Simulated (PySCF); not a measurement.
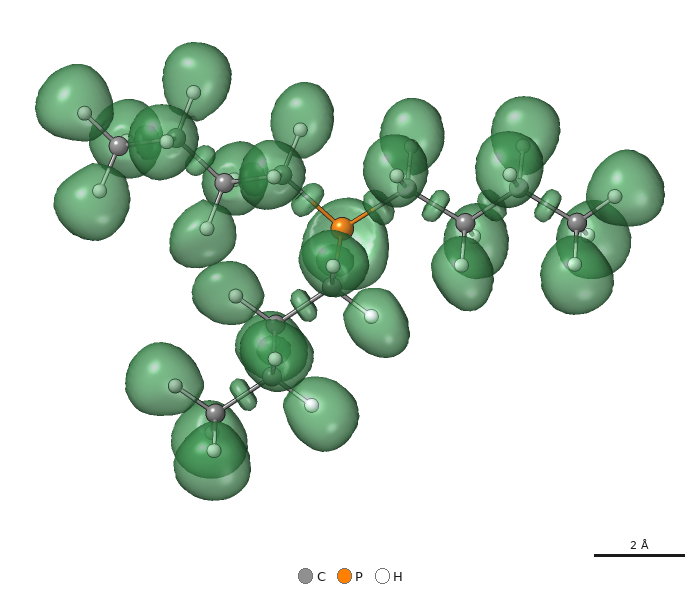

Figure. C₁₂H₂₇P (Tri-n-butylphosphine). Isosurface of the electron localisation function at 0.85 (green), seen at a tilt. Only the valence region is drawn (cores and ρ < 0.01 e/Å³ removed).

Geometry: PBE0-D3(BJ)/def2-SVP.

These are results of PySCF 2.14.0, PBE0/pcSseg-1, SCF density, gas phase, non-relativistic, not measurements.

Input file:

```
{"job": {"kind": "nmr", "xc": "PBE0", "basis": "pcSseg-1"}, "charge": 0, "multiplicity": 1}
C      1.964098    -4.253627    -0.385765
C      2.124300    -2.786524    -0.021463
C      0.946333    -1.925360    -0.460244
C      1.096715    -0.458965    -0.078310
P     -0.222392     0.656560    -0.769690
C     -1.696690     0.132583     0.241930
C     -2.581656    -0.903653    -0.440916
C     -3.793690    -1.304930     0.389730
C     -4.678804    -2.332594    -0.296996
C      0.203874     2.215863     0.149115
C      1.484796     2.882746    -0.334694
C      1.774851     4.208759     0.357547
C      3.055150     4.871309    -0.125055
H      2.829056    -4.851328    -0.059449
H      1.065313    -4.685646     0.083306
H      1.860173    -4.384963    -1.474884
H      3.049876    -2.388038    -0.473640
H      2.258625    -2.685307     1.070217
H      0.816157    -2.009612    -1.554318
H      0.021836    -2.334241    -0.016136
H      1.138564    -0.348530     1.021322
H      2.057293    -0.080178    -0.469617
H     -1.364218    -0.225046     1.234026
H     -2.287197     1.047297     0.426952
H     -2.915270    -0.506129    -1.415548
H     -1.993558    -1.806809    -0.679920
H     -4.384617    -0.402073     0.626397
H     -3.450716    -1.699112     1.363000
H     -5.065403    -1.949509    -1.255116
H     -5.544390    -2.606219     0.325436
H     -4.120636    -3.257290    -0.515875
H      0.256792     2.014592     1.235250
H     -0.647535     2.902663    -0.002475
H      2.343393     2.205256    -0.180359
H      1.422785     3.042975    -1.426047
H      1.828554     4.042804     1.448156
H      0.920650     4.891360     0.201529
H      3.929895     4.223209     0.046363
H      3.011878     5.083561    -1.205452
H      3.240946     5.823980     0.393916
```

Launched as:

```sh
OMP_NUM_THREADS=1 python probes_run.py task.json out
```

Describe the localisation domains.

Answer. The ELF exceeds this value in nine regions between bonded C–C atoms (shared pairs), three regions between bonded C–P atoms (shared pairs), 27 regions around hydrogen nuclei and one lobe on P, pointing away from the bonds (lone pairs).

Values along some short contacts:
C–C (1.52 Å): the ELF peaks at about 0.95 between the atoms: a covalent bond. C–P (1.86 Å): the ELF peaks at about 0.95 between the atoms; a covalent bond.

The PBE0/pcSseg-1 NMR shielding run behind this (40 atoms in its input) took 3.3 min of wall time on one thread of Arm Neoverse V1, with a peak memory of 2.5 GiB. The host was shared with other jobs.
